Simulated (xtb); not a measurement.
# GFN2-xTB run of [B6H5F]2− ([closo-1-(F)B6H5]2-)

What is the vertical singlet–triplet gap of [B6H5F]2− ([closo-1-(F)B6H5]2-) at GFN2-xTB? 

The results are computed with xtb 6.7.1.

2 further runs of the same task are left out: 2 set aside as unsound or not needed.

### 1 The system as given

The species is [B6H5F]2− (12 atoms), meant as a singlet with charge -2. The shape is that of a GFN2-xTB optimisation.

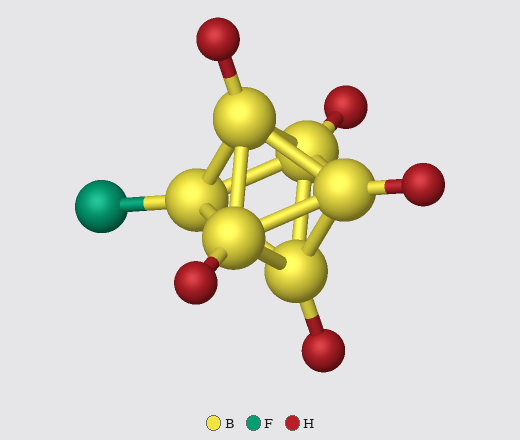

Viewed from a chosen angle; boron yellow, fluorine teal, hydrogen red.

### 2 Energy and forces at GFN2-xTB

in.coord

```
$coord angs
     0.3133500     0.9390100    -0.6146000  B
    -1.1319600     0.4234100     0.1022300  B
     0.3011600     0.5550700     1.0355200  B
    -0.3259200    -0.9776100     0.6399900  B
    -0.3103700    -0.5842200    -1.0159500  B
     1.1229800    -0.4508300    -0.0842800  B
     0.7249700     2.1735000    -1.4232600  F
    -2.3074700     0.8721300     0.2037500  H
     0.6171500     1.1417900     2.1069200  H
    -0.6661200    -1.9974600     1.3073800  H
    -0.6304800    -1.1827400    -2.0799900  H
     2.2927100    -0.9120300    -0.1777300  H
$end
```

The run is started by

```sh
$ xtb -c -2 -u 0 --gfn 2 --grad -- in.coord > xtb.out
```

The program printed:

```text
* xtb version 6.7.1
[...]
          :  # basis functions                  33          :
[...]
          :  # electrons                        32          :
[...]
          :  Hamiltonian                  GFN2-xTB          :
[...]
          :  net charge                         -2          :
          :  unpaired electrons                  0          :
[...]
   *** convergence criteria satisfied after 12 iterations ***
[...]
         ::                     SUMMARY                     ::
         :::::::::::::::::::::::::::::::::::::::::::::::::::::
         :: total energy             -14.844502159093 Eh    ::
         :: gradient norm              0.000403294199 Eh/a0 ::
         :: HOMO-LUMO gap              6.303503775083 eV    ::
         ::.................................................::
         :: SCC energy               -14.942657301813 Eh    ::
         :: -> isotropic ES            0.547196231720 Eh    ::
         :: -> anisotropic ES          0.017900969087 Eh    ::
         :: -> anisotropic XC          0.002054264343 Eh    ::
         :: -> dispersion             -0.015967217022 Eh    ::
         :: repulsion energy           0.098155142720 Eh    ::
         :: add. restraining           0.000000000000 Eh    ::
         :: total charge              -2.000000000000 e     ::
         :::::::::::::::::::::::::::::::::::::::::::::::::::::
[...]
        16        2.0000            0.0899487               2.4476 (HOMO)
        17                          0.3215982               8.7511 (LUMO)
[...]
     #   Z          covCN         q      C6AA      α(0)
     1   5 B        4.549     0.148    20.182     7.238
     2   5 B        4.685     0.036    22.080     7.571
     3   5 B        4.686     0.036    22.082     7.571
     4   5 B        4.707     0.039    22.028     7.562
     5   5 B        4.686     0.036    22.079     7.571
     6   5 B        4.687     0.036    22.084     7.572
     7   9 F        0.705    -0.565    15.796     4.693
     8   1 H        0.879    -0.352    34.173     9.152
     9   1 H        0.880    -0.352    34.092     9.140
    10   1 H        0.876    -0.360    36.573     9.468
    11   1 H        0.880    -0.352    34.153     9.149
    12   1 H        0.881    -0.351    33.940     9.120
[...]
     #   Z sym  total        # sym  WBO       # sym  WBO       # sym  WBO
 ---------------------------------------------------------------------------
     1   5 B    3.521 --     2 B    0.690     6 B    0.690     3 B    0.689
                             5 B    0.689     7 F    0.665
     2   5 B    3.692 --     8 H    0.859     1 B    0.690     4 B    0.683
                             5 B    0.670     3 B    0.670
     3   5 B    3.692 --     9 H    0.859     1 B    0.689     4 B    0.684
                             6 B    0.670     2 B    0.670
     4   5 B    3.688 --    10 H    0.853     5 B    0.684     3 B    0.684
                             2 B    0.683     6 B    0.683
     5   5 B    3.692 --    11 H    0.859     1 B    0.689     4 B    0.684
                             2 B    0.670     6 B    0.670
     6   5 B    3.693 --    12 H    0.860     1 B    0.690     4 B    0.683
                             3 B    0.670     5 B    0.670
     7   9 F    0.718 --     1 B    0.665
[...]
molecular dipole:
                 x           y           z       tot (Debye)
 q only:       -0.236      -0.719       0.471
   full:       -0.213      -0.648       0.424       2.041
molecular quadrupole (traceless):
[...]
          | TOTAL ENERGY              -14.844502159093 Eh   |
          | GRADIENT NORM               0.000403294199 Eh/α |
          | HOMO-LUMO GAP               6.303503775083 eV   |
           -------------------------------------------------
[...]
```

Standard error:

```text
normal termination of xtb
```

Wall time 0.042 s (1 thread of Intel Xeon Platinum 8259CL at 2.50GHz (Skylake/Cascade Lake), shared host).

### 3 The triplet at the same level

mol.xyz

```xyz
12
B6FH5
B      0.31335     0.93901    -0.61460
B     -1.13196     0.42341     0.10223
B      0.30116     0.55507     1.03552
B     -0.32592    -0.97761     0.63999
B     -0.31037    -0.58422    -1.01595
B      1.12298    -0.45083    -0.08428
F      0.72497     2.17350    -1.42326
H     -2.30747     0.87213     0.20375
H      0.61715     1.14179     2.10692
H     -0.66612    -1.99746     1.30738
H     -0.63048    -1.18274    -2.07999
H      2.29271    -0.91203    -0.17773
```

The run is started by

```sh
$ xtb --grad -c -2 --uhf 2 --json -- mol.xyz | tee mol.out
```

The program printed, cut to the lines that bear on the results:

```text
* xtb version 6.7.1
[...]
          :  # basis functions                  33          :
[...]
          :  # electrons                        32          :
[...]
          :  Hamiltonian                  GFN2-xTB          :
[...]
          :  net charge                         -2          :
          :  unpaired electrons                  2          :
[...]
   *** convergence criteria satisfied after 22 iterations ***
[...]
         ::                     SUMMARY                     ::
         :::::::::::::::::::::::::::::::::::::::::::::::::::::
         :: total energy             -14.615461286044 Eh    ::
         :: gradient norm              0.123441760828 Eh/a0 ::
         :: HOMO-LUMO gap              0.280926090248 eV    ::
         ::.................................................::
         :: SCC energy               -14.713616428764 Eh    ::
         :: -> isotropic ES            0.546904493585 Eh    ::
         :: -> anisotropic ES          0.013702606572 Eh    ::
         :: -> anisotropic XC          0.000424430295 Eh    ::
         :: -> dispersion             -0.016051728810 Eh    ::
         :: repulsion energy           0.098155142720 Eh    ::
         :: add. restraining           0.000000000000 Eh    ::
         :: total charge              -1.999999999997 e     ::
         :::::::::::::::::::::::::::::::::::::::::::::::::::::
[...]
        17        0.9940            0.3185490               8.6682 (HOMO)
        18        0.0031            0.3288728               8.9491 (LUMO)
[...]
molecular dipole:
                 x           y           z       tot (Debye)
 q only:       -0.241      -0.735       0.481
   full:       -0.220      -0.669       0.438       2.109
molecular quadrupole (traceless):
[...]
          | TOTAL ENERGY              -14.615461286044 Eh   |
          | GRADIENT NORM               0.123441760828 Eh/α |
          | HOMO-LUMO GAP               0.280926090248 eV   |
           -------------------------------------------------
[...]
```

Standard error:

```text
normal termination of xtb
```

Wall time 0.046 s (1 thread of Intel Xeon Platinum 8259CL at 2.50GHz (Skylake/Cascade Lake), shared host).

### 4 Summary of results

Level: GFN2-xTB.

```
                                        quantity          value
                           singlet: total energy   -14.84450 Eh
                            singlet: HOMO energy        2.45 eV
                            singlet: LUMO energy        8.75 eV
                          singlet: HOMO–LUMO gap        6.30 eV
                      singlet: dispersion energy  -41.92 kJ/mol
               singlet: largest force on an atom     0.013 eV/Å
         singlet: mean polarisability (D4 model)     95.8 bohr³
                           triplet: total energy   -14.61546 Eh
            triplet: HOMO energy (partly filled)        8.67 eV
                            triplet: LUMO energy        8.95 eV
                      triplet: dispersion energy  -42.14 kJ/mol
               triplet: largest force on an atom     3.177 eV/Å
         triplet: mean polarisability (D4 model)     96.1 bohr³
vertical energy of the triplet above the singlet       6.233 eV
```

In words: The method runs without spin polarisation, so open shells lack the exchange term that lowers high spin: such gaps come out too high and can have the wrong sign. At this shape the triplet lies 6.23 eV (144 kcal/mol) above the singlet. For an anion a state so high probably lies above electron detachment. Mulliken charges (singlet) run from -0.56 on F7 to +0.15 on B1. The HOMO (singlet) lies at positive energy, 2.45 eV: the electron is unbound at this level or held by a compact basis; values depend on the basis. Mulliken charges (triplet) run from -0.56 on F7 to +0.16 on B1. The HOMO (triplet) lies at positive energy, 8.67 eV: the electron is unbound at this level or held by a compact basis; values depend on the basis.
